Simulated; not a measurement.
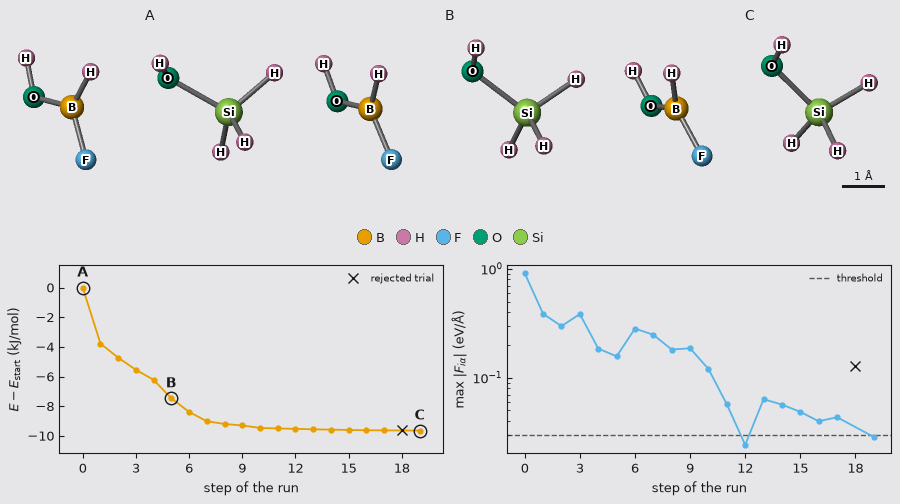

Frames of a relaxation of BSiH6O2F, marked on the history of the run. The picture is a ball-and-stick view, seen at a tilt.

The run was meant to prepare an end point of a later path (reaction) calculation, from a guessed geometry; whether the relaxed structure still is that end point isn't judged here.

Theory: RKS B3LYP/def2-SVP.

The input:
```yaml
crystal:
  periodic: [false, false, false]
  atoms:
    - { symbol: B, position_ang: [-0.07679, -0.519945, -0.161747] }
    - { symbol: H, position_ang: [-0.623849, -0.920167, 0.829746] }
    - { symbol: F, position_ang: [1.253268, -0.509393, -0.190296] }
    - { symbol: O, position_ang: [-0.736683, -0.186118, -1.289876] }
    - { symbol: H, position_ang: [-1.696619, -0.197292, -1.190704] }
    - { symbol: O, position_ang: [-0.311883, 1.502016, 1.473824] }
    - { symbol: Si, position_ang: [0.811613, 2.459615, 2.284049] }
    - { symbol: H, position_ang: [1.838703, 1.615565, 2.966413] }
    - { symbol: H, position_ang: [1.4474, 3.338994, 1.26785] }
    - { symbol: H, position_ang: [0.140963, 3.308316, 3.315017] }
    - { symbol: H, position_ang: [-0.520823, 0.624709, 1.868625] }
basis:
  gaussian: { orbitals: def2-SVP }
hamiltonian:
  xc: b3lyp
relax:
  f_tol: 0.03
  max_steps: 50
```

Command:
```bash
dft run input.yaml --threads 2 --pin off --max-ram 3072MiB --backend cpu --events-out ev --progress --plain --runs-dir out
```

### What happens along the run?

The energy falls by 9.64 kJ/mol in 18 accepted moves (19 points after the start). Largest force component: 0.91 eV/Å at the start, 0.029 eV/Å at the end. The line search rejected the trial step at point 18 of the run, counted from 0. The forces were under the threshold at step 12 (counted from 0), but the run went on from there. The largest moves after the best rigid fit, 0.74 Å, are those of H9 and H11. By element the largest moves are H 0.74 Å, O 0.54 Å, F 0.40 Å, Si 0.23 Å, B 0.11 Å. Some distances before and after: O6–H11 0.984 → 0.966 Å, B1–H2 1.201 → 1.208 Å, B1–F3 1.330 → 1.335 Å, Si7–H9 1.487 → 1.482 Å. Among other motions, groups turn about O6–Si7 by about 20°. From step 0 to 5: H11 moves most (0.53 Å), energy −7.47 kJ/mol. From step 5 to 19: H9 moves most (0.45 Å), energy −2.17 kJ/mol.

```json
{"step": "0", "E − E(0), kJ/mol": "0.00", "largest force component, eV/Å": "0.9069", "note": ""}
{"step": "1", "E − E(0), kJ/mol": "-3.78", "largest force component, eV/Å": "0.3854", "note": ""}
{"step": "2", "E − E(0), kJ/mol": "-4.73", "largest force component, eV/Å": "0.2974", "note": ""}
{"step": "3", "E − E(0), kJ/mol": "-5.54", "largest force component, eV/Å": "0.3833", "note": ""}
{"step": "4", "E − E(0), kJ/mol": "-6.22", "largest force component, eV/Å": "0.1852", "note": ""}
{"step": "5", "E − E(0), kJ/mol": "-7.47", "largest force component, eV/Å": "0.1568", "note": ""}
{"step": "6", "E − E(0), kJ/mol": "-8.39", "largest force component, eV/Å": "0.2823", "note": ""}
{"step": "7", "E − E(0), kJ/mol": "-9.01", "largest force component, eV/Å": "0.2475", "note": ""}
{"step": "8", "E − E(0), kJ/mol": "-9.20", "largest force component, eV/Å": "0.1812", "note": ""}
{"step": "9", "E − E(0), kJ/mol": "-9.30", "largest force component, eV/Å": "0.1861", "note": ""}
{"step": "10", "E − E(0), kJ/mol": "-9.46", "largest force component, eV/Å": "0.1202", "note": ""}
{"step": "11", "E − E(0), kJ/mol": "-9.50", "largest force component, eV/Å": "0.0570", "note": ""}
{"step": "12", "E − E(0), kJ/mol": "-9.52", "largest force component, eV/Å": "0.0242", "note": ""}
{"step": "13", "E − E(0), kJ/mol": "-9.56", "largest force component, eV/Å": "0.0635", "note": ""}
{"step": "14", "E − E(0), kJ/mol": "-9.58", "largest force component, eV/Å": "0.0566", "note": ""}
{"step": "15", "E − E(0), kJ/mol": "-9.60", "largest force component, eV/Å": "0.0486", "note": ""}
{"step": "16", "E − E(0), kJ/mol": "-9.62", "largest force component, eV/Å": "0.0398", "note": ""}
{"step": "17", "E − E(0), kJ/mol": "-9.63", "largest force component, eV/Å": "0.0434", "note": ""}
{"step": "18", "E − E(0), kJ/mol": "-9.58", "largest force component, eV/Å": "0.1285", "note": "rejected"}
{"step": "19", "E − E(0), kJ/mol": "-9.64", "largest force component, eV/Å": "0.0286", "note": ""}
```

A run of the B3LYP/def2-SVP relaxation behind this (11 atoms in its input) took 49 s on 2 threads of Arm Neoverse V2, with a peak memory of 0.21 GiB. The host was shared with other jobs. The program was a development build.
